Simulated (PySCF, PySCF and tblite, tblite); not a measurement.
# C6H11FS: conformers and averaged spectra, part 2 of 3

PySCF and tblite. Atoms count from 0. Earlier steps stand in the parts before.

## 5. Shieldings, conformer 1: PBE0/pcSseg-1

Job settings and geometry (Å):

```
{"job": {"xc": "PBE0", "basis": "pcSseg-1", "kind": "nmr", "pop": true}, "charge": 0, "multiplicity": 1}
C      2.878731     0.112529    -0.785260
S      1.474933    -0.858075    -1.398460
C      0.531489    -1.094719     0.145404
C     -0.213314     0.141688     0.618678
F      0.688497     1.006332     1.222910
C     -1.117316     0.818263    -0.419807
C     -2.346385     0.265457     0.320065
C     -1.444412    -0.137692     1.497808
H      2.527269     1.058723    -0.388001
H      3.400825    -0.455880    -0.020583
H      3.530920     0.281794    -1.635636
H     -0.184516    -1.881842    -0.083875
H      1.220513    -1.439086     0.917630
H     -1.037401     1.901796    -0.373929
H     -0.967526     0.485511    -1.444309
H     -2.792319    -0.589096    -0.183392
H     -3.124076     0.988968     0.549929
H     -1.541711    -1.154387     1.871697
H     -1.494003     0.558966     2.331563
```

Standard output:

```text
coarse grid: 16048 points
cycle   1  E = -732.5765274889  dE =  8.838e-01  |g| = 5.413e-01  |ddm| = 3.870e+00
cycle   2  E = -732.5549984719  dE =  2.153e-02  |g| = 6.929e-01  |ddm| = 9.341e-01
cycle   3  E = -732.6355124455  dE = -8.051e-02  |g| = 7.448e-02  |ddm| = 5.117e-01
cycle   4  E = -732.6363920512  dE = -8.796e-04  |g| = 3.428e-02  |ddm| = 8.590e-02
cycle   5  E = -732.6366420662  dE = -2.500e-04  |g| = 5.839e-03  |ddm| = 3.461e-02
cycle   6  E = -732.6366500458  dE = -7.980e-06  |g| = 1.847e-03  |ddm| = 9.684e-03
final grid: 149696 points
cycle   7  E = -732.6956935620  dE = -4.677e-05  |g| = 1.194e-02  |ddm| = 3.862e-02
cycle   8  E = -732.6956647863  dE =  2.878e-05  |g| = 1.660e-02  |ddm| = 2.529e-02
cycle   9  E = -732.6957275372  dE = -6.275e-05  |g| = 1.415e-03  |ddm| = 1.506e-02
cycle  10  E = -732.6957278520  dE = -3.148e-07  |g| = 3.158e-04  |ddm| = 1.199e-03
cycle  11  E = -732.6957278696  dE = -1.758e-08  |g| = 5.670e-05  |ddm| = 3.098e-04
cycle  12  E = -732.6957278704  dE = -7.497e-10  |g| = 2.327e-05  |ddm| = 9.509e-05
converged SCF energy = -732.6957278704

GIAO shielding tensors (ppm)
atom      isotropic    diamagn.    paramagn.     s11        s22        s33       span
  0 C      165.214     250.950     -85.736    147.782    162.952    184.908     37.126
  1 S      566.191    1056.966    -490.774    444.675    482.105    771.793    327.118
  2 C      138.735     250.398    -111.662    120.527    139.309    156.370     35.843
  3 C       87.457     240.795    -153.337     61.192     65.153    136.028     74.836
  4 F      317.942     477.280    -159.338    293.872    303.918    356.036     62.164
  5 C      153.732     249.994     -96.262    138.256    144.963    177.977     39.722
  6 C      176.855     252.695     -75.841    165.475    180.310    184.779     19.304
  7 C      150.768     252.842    -102.073    132.261    142.412    177.631     45.371
  8 H       29.033      31.494      -2.460     22.408     29.822     34.870     12.462
  9 H       29.661      29.715      -0.055     25.095     27.068     36.820     11.725
 10 H       30.024      28.786       1.238     24.874     26.546     38.651     13.777
 11 H       29.411      31.836      -2.425     23.489     29.458     35.285     11.796
 12 H       28.806      31.617      -2.811     23.593     29.045     33.781     10.188
 13 H       29.349      30.854      -1.505     25.827     28.303     33.918      8.091
 14 H       28.743      31.036      -2.293     24.223     29.573     32.434      8.211
 15 H       30.363      30.595      -0.231     26.586     28.087     36.417      9.831
 16 H       29.864      28.994       0.869     25.975     26.358     37.258     11.283
 17 H       29.763      31.095      -1.332     26.264     27.835     35.189      8.926
 18 H       29.262      30.596      -1.334     26.139     27.460     34.185      8.046
```

It took 74 s on 1 thread of AMD EPYC, shared host; peak memory 0.79 GiB.

This run: HOMO -6.38 eV, LUMO 1.10 eV; dipole 1.15 D.

The fields below are evaluated on a grid from the run's orbitals.

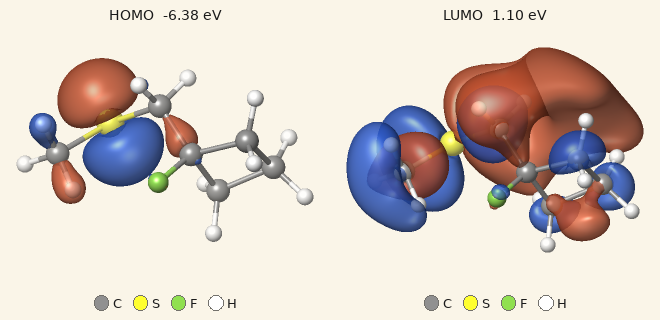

PBE0/pcSseg-1 orbitals near the gap, drawn at the value that encloses 70 % of each; the two colours are the two signs.

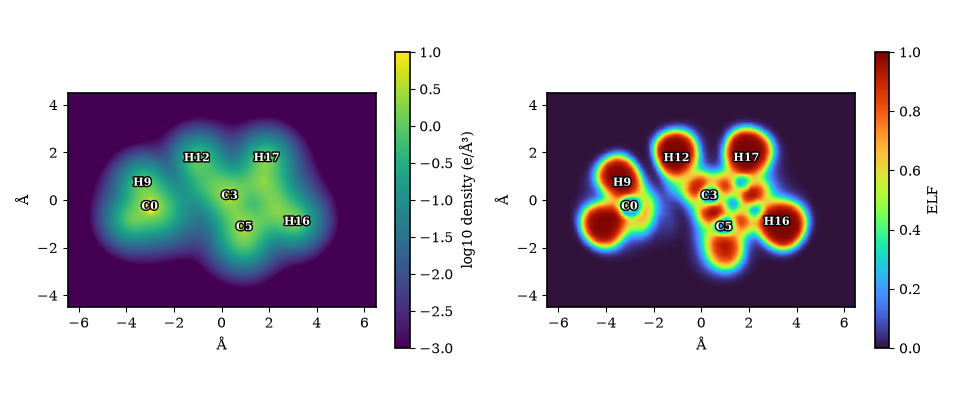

Density (left) and ELF (right) in a plane through or near 7 of the atoms.

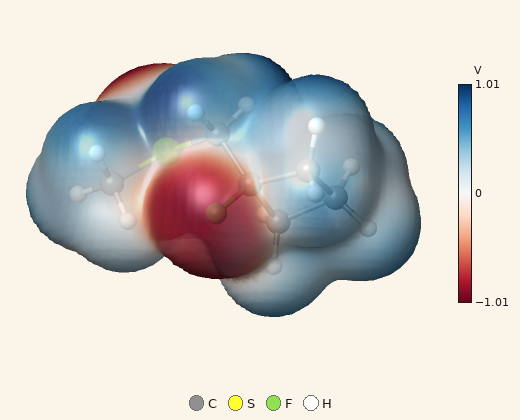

The potential that a unit positive charge feels on the 0.002 e/bohr³ surface, from -1.01 V near S1 to 1.00 V near H11.

## 6. Shieldings, conformer 2: PBE0/pcSseg-1

Job settings and geometry (Å):

```
{"job": {"xc": "PBE0", "basis": "pcSseg-1", "kind": "nmr", "pop": false}, "charge": 0, "multiplicity": 1}
C      2.698185     0.783627    -0.134300
S      1.389154     0.582299     1.109197
C      0.699206    -1.031789     0.615294
C     -0.698164    -0.923265     0.024890
F     -1.093148    -2.220512    -0.284305
C     -1.732497    -0.157676     0.860737
C     -1.750731     0.948537    -0.207189
C     -0.911566     0.056763    -1.136476
H      3.179454     1.732277     0.079425
H      3.417150    -0.025188    -0.039042
H      2.270352     0.803989    -1.132214
H      1.378760    -1.486954    -0.104191
H      0.656445    -1.654601     1.510569
H     -2.668176    -0.705314     0.942533
H     -1.391735     0.137873     1.850294
H     -1.220988     1.843025     0.109879
H     -2.732585     1.223473    -0.583131
H     -0.011699     0.503307    -1.551422
H     -1.487220    -0.400619    -1.938008
```

Standard output:

```text
coarse grid: 16048 points
cycle   1  E = -732.5718756441  dE =  8.867e-01  |g| = 5.456e-01  |ddm| = 3.875e+00
cycle   2  E = -732.5499380268  dE =  2.194e-02  |g| = 6.978e-01  |ddm| = 9.460e-01
cycle   3  E = -732.6316470919  dE = -8.171e-02  |g| = 7.129e-02  |ddm| = 5.146e-01
cycle   4  E = -732.6324280083  dE = -7.809e-04  |g| = 3.505e-02  |ddm| = 8.882e-02
cycle   5  E = -732.6326869041  dE = -2.589e-04  |g| = 5.737e-03  |ddm| = 3.458e-02
cycle   6  E = -732.6326944363  dE = -7.532e-06  |g| = 1.526e-03  |ddm| = 8.522e-03
final grid: 149696 points
cycle   7  E = -732.6924902316  dE = -5.368e-05  |g| = 1.129e-02  |ddm| = 3.772e-02
cycle   8  E = -732.6924678636  dE =  2.237e-05  |g| = 1.530e-02  |ddm| = 2.240e-02
cycle   9  E = -732.6925207462  dE = -5.288e-05  |g| = 1.380e-03  |ddm| = 1.309e-02
cycle  10  E = -732.6925210513  dE = -3.051e-07  |g| = 3.261e-04  |ddm| = 1.289e-03
cycle  11  E = -732.6925210693  dE = -1.797e-08  |g| = 6.705e-05  |ddm| = 3.179e-04
cycle  12  E = -732.6925210703  dE = -1.074e-09  |g| = 2.133e-05  |ddm| = 1.169e-04
cycle  13  E = -732.6925210704  dE = -1.066e-10  |g| = 5.513e-06  |ddm| = 2.352e-05
converged SCF energy = -732.6925210704

GIAO shielding tensors (ppm)
atom      isotropic    diamagn.    paramagn.     s11        s22        s33       span
  0 C      162.066     251.181     -89.115    139.866    160.396    185.937     46.070
  1 S      592.762    1057.765    -465.003    448.879    529.479    799.929    351.050
  2 C      140.709     250.559    -109.851    120.889    144.479    156.758     35.869
  3 C       88.604     244.106    -155.502     60.875     62.537    142.400     81.526
  4 F      311.791     475.023    -163.233    283.081    303.708    348.583     65.502
  5 C      152.453     252.978    -100.525    135.754    144.173    177.432     41.677
  6 C      174.537     250.162     -75.625    163.124    178.267    182.219     19.095
  7 C      153.755     250.400     -96.645    137.445    146.329    177.491     40.046
  8 H       29.811      28.963       0.848     24.751     26.315     38.368     13.616
  9 H       29.369      29.185       0.184     24.020     27.051     37.036     13.017
 10 H       29.450      31.313      -1.863     23.285     29.313     35.752     12.467
 11 H       29.787      32.184      -2.397     24.602     30.189     34.570      9.968
 12 H       28.603      30.765      -2.162     22.684     28.592     34.532     11.848
 13 H       29.195      30.203      -1.009     25.860     27.095     34.629      8.769
 14 H       29.621      31.481      -1.860     26.034     28.769     34.059      8.026
 15 H       29.829      30.407      -0.578     25.495     29.744     34.249      8.754
 16 H       29.923      29.088       0.835     25.641     26.502     37.626     11.984
 17 H       29.526      31.936      -2.410     25.884     29.471     33.222      7.338
 18 H       29.190      30.367      -1.177     26.040     27.165     34.363      8.323
```

Run time: 51 s. Hardware: 1 thread of AMD EPYC, shared host; peak memory 0.94 GiB.

In short: HOMO -6.56 eV, LUMO 0.86 eV; dipole 1.62 D.

## 7. Shieldings, conformer 3: PBE0/pcSseg-1

Job settings and geometry (Å):

```
{"job": {"xc": "PBE0", "basis": "pcSseg-1", "kind": "nmr", "pop": false}, "charge": 0, "multiplicity": 1}
C      3.126995     0.039385    -0.476753
S      1.356754    -0.139498    -0.827351
C      0.734026     0.212541     0.848921
C     -0.781146     0.146493     0.918058
F     -1.122680     0.429649     2.236277
C     -1.563319     0.986203    -0.100114
C     -2.029893    -0.310517    -0.782330
C     -1.449163    -1.127152     0.384066
H      3.427112    -0.690563     0.270147
H      3.650812    -0.145494    -1.408400
H      3.330132     1.048711    -0.129268
H      1.161349    -0.523197     1.534149
H      1.067642     1.212970     1.133924
H     -2.366967     1.542650     0.376180
H     -0.962184     1.659069    -0.706084
H     -1.516010    -0.498209    -1.721349
H     -3.102644    -0.402378    -0.930101
H     -0.768179    -1.930795     0.116145
H     -2.202438    -1.500620     1.073665
```

Standard output:

```text
coarse grid: 16048 points
cycle   1  E = -732.5732425094  dE =  8.907e-01  |g| = 5.437e-01  |ddm| = 3.872e+00
cycle   2  E = -732.5511478234  dE =  2.209e-02  |g| = 6.968e-01  |ddm| = 9.338e-01
cycle   3  E = -732.6322720087  dE = -8.112e-02  |g| = 7.204e-02  |ddm| = 5.110e-01
cycle   4  E = -732.6330740293  dE = -8.020e-04  |g| = 3.534e-02  |ddm| = 8.991e-02
cycle   5  E = -732.6333398270  dE = -2.658e-04  |g| = 5.637e-03  |ddm| = 3.453e-02
cycle   6  E = -732.6333468100  dE = -6.983e-06  |g| = 1.703e-03  |ddm| = 7.271e-03
final grid: 149696 points
cycle   7  E = -732.6926485819  dE = -4.917e-05  |g| = 1.109e-02  |ddm| = 3.370e-02
cycle   8  E = -732.6926278734  dE =  2.071e-05  |g| = 1.493e-02  |ddm| = 2.185e-02
cycle   9  E = -732.6926779747  dE = -5.010e-05  |g| = 1.436e-03  |ddm| = 1.247e-02
cycle  10  E = -732.6926783140  dE = -3.393e-07  |g| = 2.985e-04  |ddm| = 1.327e-03
cycle  11  E = -732.6926783301  dE = -1.607e-08  |g| = 5.048e-05  |ddm| = 2.675e-04
cycle  12  E = -732.6926783306  dE = -5.687e-10  |g| = 2.065e-05  |ddm| = 7.196e-05
converged SCF energy = -732.6926783306

GIAO shielding tensors (ppm)
atom      isotropic    diamagn.    paramagn.     s11        s22        s33       span
  0 C      165.259     250.481     -85.222    150.422    158.710    186.646     36.224
  1 S      576.509    1058.906    -482.397    454.903    485.003    789.621    334.718
  2 C      138.794     252.907    -114.114    111.669    145.249    159.463     47.793
  3 C       90.426     242.332    -151.906     62.869     65.211    143.196     80.327
  4 F      313.601     474.865    -161.264    282.894    304.761    353.149     70.255
  5 C      153.654     251.927     -98.274    136.312    146.203    178.445     42.133
  6 C      177.066     251.798     -74.733    166.115    181.895    183.187     17.071
  7 C      153.654     252.074     -98.420    136.305    146.224    178.432     42.128
  8 H       29.536      29.555      -0.019     24.030     27.483     37.096     13.066
  9 H       29.651      28.782       0.869     24.516     26.332     38.106     13.590
 10 H       29.539      29.591      -0.052     24.033     27.489     37.094     13.061
 11 H       29.039      32.484      -3.444     24.234     28.916     33.967      9.733
 12 H       29.045      32.515      -3.470     24.243     28.920     33.971      9.728
 13 H       29.249      30.296      -1.048     25.939     27.289     34.518      8.579
 14 H       29.121      31.435      -2.314     25.221     28.806     33.335      8.114
 15 H       30.146      30.914      -0.768     25.786     29.995     34.657      8.870
 16 H       29.948      29.090       0.858     25.761     26.537     37.547     11.786
 17 H       29.119      31.433      -2.314     25.216     28.812     33.328      8.112
 18 H       29.249      30.290      -1.041     25.939     27.289     34.519      8.580
```

Run time: 48 s. Hardware: 1 thread of AMD EPYC, shared host; peak memory 1 GiB.

This run: HOMO -6.52 eV, LUMO 0.80 eV; dipole 1.40 D.

## 8. Shieldings, conformer 4: PBE0/pcSseg-1

Job settings and geometry (Å):

```
{"job": {"xc": "PBE0", "basis": "pcSseg-1", "kind": "nmr", "pop": false}, "charge": 0, "multiplicity": 1}
C      3.321820     0.518404     0.217752
S      1.881809     0.322830    -0.868363
C      0.731324    -0.370918     0.376572
C     -0.628540    -0.676684    -0.218955
F     -0.515696    -1.785090    -1.038441
C     -1.767619    -0.805227     0.808177
C     -2.322354     0.546105     0.328989
C     -1.362218     0.503749    -0.871185
H      3.076140     1.191530     1.034901
H      3.627707    -0.452259     0.598721
H      4.113388     0.944557    -0.388944
H      1.173391    -1.287416     0.771700
H      0.624633     0.366582     1.172460
H     -2.416331    -1.643704     0.566829
H     -1.463250    -0.873815     1.850255
H     -2.106105     1.360945     1.016334
H     -3.381419     0.559578     0.085417
H     -0.753412     1.385875    -1.051097
H     -1.843072     0.204207    -1.798754
```

Standard output:

```text
coarse grid: 16048 points
cycle   1  E = -732.5706827709  dE =  8.838e-01  |g| = 5.470e-01  |ddm| = 3.868e+00
cycle   2  E = -732.5489184037  dE =  2.176e-02  |g| = 7.039e-01  |ddm| = 1.014e+00
cycle   3  E = -732.6314221024  dE = -8.250e-02  |g| = 7.675e-02  |ddm| = 5.490e-01
cycle   4  E = -732.6324053210  dE = -9.832e-04  |g| = 3.328e-02  |ddm| = 9.063e-02
cycle   5  E = -732.6326412283  dE = -2.359e-04  |g| = 6.443e-03  |ddm| = 3.307e-02
cycle   6  E = -732.6326512084  dE = -9.980e-06  |g| = 1.767e-03  |ddm| = 9.842e-03
final grid: 149696 points
cycle   7  E = -732.6921826991  dE = -4.419e-05  |g| = 1.183e-02  |ddm| = 3.488e-02
cycle   8  E = -732.6921556109  dE =  2.709e-05  |g| = 1.633e-02  |ddm| = 2.405e-02
cycle   9  E = -732.6922161503  dE = -6.054e-05  |g| = 1.452e-03  |ddm| = 1.427e-02
cycle  10  E = -732.6922164820  dE = -3.317e-07  |g| = 2.950e-04  |ddm| = 1.302e-03
cycle  11  E = -732.6922164962  dE = -1.426e-08  |g| = 5.946e-05  |ddm| = 2.817e-04
cycle  12  E = -732.6922164971  dE = -8.345e-10  |g| = 2.350e-05  |ddm| = 1.055e-04
converged SCF energy = -732.6922164971

GIAO shielding tensors (ppm)
atom      isotropic    diamagn.    paramagn.     s11        s22        s33       span
  0 C      165.597     250.722     -85.126    151.349    159.207    186.234     34.885
  1 S      575.289    1057.527    -482.238    445.369    493.838    786.659    341.290
  2 C      135.415     252.313    -116.899    102.857    141.335    162.053     59.196
  3 C       91.727     239.864    -148.137     67.270     68.285    139.628     72.358
  4 F      319.559     475.965    -156.406    283.818    306.828    368.031     84.213
  5 C      150.507     252.733    -102.225    133.312    140.619    177.592     44.280
  6 C      176.283     252.355     -76.072    164.093    180.205    184.552     20.458
  7 C      153.895     251.083     -97.187    137.815    144.483    179.388     41.573
  8 H       29.724      30.204      -0.480     24.338     27.812     37.022     12.684
  9 H       29.540      29.423       0.117     24.062     27.492     37.066     13.005
 10 H       29.655      28.285       1.370     24.573     26.308     38.084     13.511
 11 H       28.749      32.423      -3.674     24.224     28.891     33.132      8.909
 12 H       29.092      33.611      -4.519     24.397     29.451     33.428      9.032
 13 H       29.166      30.466      -1.301     26.057     27.362     34.079      8.022
 14 H       29.717      31.286      -1.568     26.395     27.903     34.855      8.461
 15 H       30.229      30.743      -0.514     26.490     28.277     35.920      9.430
 16 H       29.892      28.860       1.033     25.922     26.467     37.288     11.366
 17 H       29.031      31.166      -2.135     24.461     29.799     32.832      8.371
 18 H       29.338      30.671      -1.333     25.928     28.036     34.052      8.124
```

Wall time 55 s (1 thread of AMD EPYC, shared host); peak memory 0.93 GiB.

In short: HOMO -6.35 eV, LUMO 0.88 eV; dipole 2.78 D.

## 9. Shieldings, conformer 5: PBE0/pcSseg-1

Job settings and geometry (Å):

```
{"job": {"xc": "PBE0", "basis": "pcSseg-1", "kind": "nmr", "pop": false}, "charge": 0, "multiplicity": 1}
C      2.885925    -0.418371     0.032634
S      1.760903    -0.785091    -1.349646
C      0.500102     0.518508    -1.084869
C     -0.867676    -0.037754    -0.728092
F     -1.450257    -0.543246    -1.876282
C     -0.929197    -1.001215     0.465297
C     -1.567378     0.114527     1.308369
C     -1.785678     0.939231     0.029443
H      3.298765     0.579426    -0.086308
H      2.362583    -0.508738     0.980177
H      3.681894    -1.153603    -0.019790
H      0.863496     1.160416    -0.286520
H      0.422949     1.088584    -2.011237
H     -1.607091    -1.827026     0.264380
H      0.024096    -1.399843     0.801865
H     -0.865374     0.580869     1.996699
H     -2.467120    -0.159650     1.852703
H     -1.465645     1.978747     0.048417
H     -2.805101     0.883479    -0.344700
```

Standard output:

```text
coarse grid: 16048 points
cycle   1  E = -732.5699100611  dE =  8.784e-01  |g| = 5.462e-01  |ddm| = 3.868e+00
cycle   2  E = -732.5489335476  dE =  2.098e-02  |g| = 7.004e-01  |ddm| = 1.011e+00
cycle   3  E = -732.6306534034  dE = -8.172e-02  |g| = 7.661e-02  |ddm| = 5.430e-01
cycle   4  E = -732.6316214504  dE = -9.680e-04  |g| = 3.301e-02  |ddm| = 8.830e-02
cycle   5  E = -732.6318519375  dE = -2.305e-04  |g| = 6.652e-03  |ddm| = 3.357e-02
cycle   6  E = -732.6318627409  dE = -1.080e-05  |g| = 1.785e-03  |ddm| = 1.081e-02
cycle   7  E = -732.6318634370  dE = -6.961e-07  |g| = 2.923e-04  |ddm| = 2.676e-03
final grid: 149696 points
cycle   8  E = -732.6913732907  dE = -5.323e-05  |g| = 1.062e-02  |ddm| = 3.814e-02
cycle   9  E = -732.6913516798  dE =  2.161e-05  |g| = 1.466e-02  |ddm| = 2.099e-02
cycle  10  E = -732.6914005163  dE = -4.884e-05  |g| = 1.338e-03  |ddm| = 1.270e-02
cycle  11  E = -732.6914008123  dE = -2.960e-07  |g| = 3.001e-04  |ddm| = 1.299e-03
cycle  12  E = -732.6914008259  dE = -1.358e-08  |g| = 7.904e-05  |ddm| = 3.119e-04
cycle  13  E = -732.6914008275  dE = -1.563e-09  |g| = 1.966e-05  |ddm| = 1.350e-04
cycle  14  E = -732.6914008275  dE = -8.436e-11  |g| = 6.112e-06  |ddm| = 2.803e-05
converged SCF energy = -732.6914008275

GIAO shielding tensors (ppm)
atom      isotropic    diamagn.    paramagn.     s11        s22        s33       span
  0 C      162.461     250.743     -88.282    139.552    161.751    186.080     46.527
  1 S      569.009    1055.881    -486.872    443.564    482.481    780.983    337.419
  2 C      136.807     250.269    -113.462    111.143    138.036    161.243     50.099
  3 C       90.049     243.793    -153.744     66.334     68.115    135.699     69.364
  4 F      318.018     474.930    -156.913    284.928    301.521    367.603     82.675
  5 C      154.013     250.044     -96.030    138.874    146.657    176.509     37.635
  6 C      176.310     251.261     -74.951    164.384    179.894    184.653     20.269
  7 C      151.250     252.984    -101.734    134.130    142.545    177.076     42.946
  8 H       29.492      29.324       0.168     24.259     27.356     36.862     12.602
  9 H       29.660      31.438      -1.778     23.855     29.530     35.594     11.739
 10 H       29.845      28.322       1.523     24.771     26.184     38.579     13.808
 11 H       30.006      33.052      -3.046     24.812     31.440     33.766      8.954
 12 H       28.075      30.485      -2.410     22.323     28.525     33.377     11.054
 13 H       29.297      30.441      -1.144     25.965     27.717     34.211      8.246
 14 H       29.186      31.264      -2.078     25.086     29.420     33.053      7.967
 15 H       30.379      31.100      -0.721     26.538     28.614     35.986      9.449
 16 H       29.853      29.150       0.704     25.929     26.376     37.255     11.326
 17 H       29.821      31.216      -1.395     26.493     27.782     35.187      8.693
 18 H       29.265      30.372      -1.108     26.141     27.250     34.403      8.261
```

It took 65 s on 1 thread of AMD EPYC, shared host; peak memory 1 GiB.

This run: HOMO -6.42 eV, LUMO 1.00 eV; dipole 3.23 D.

(Part 2 of 3 ends here.)
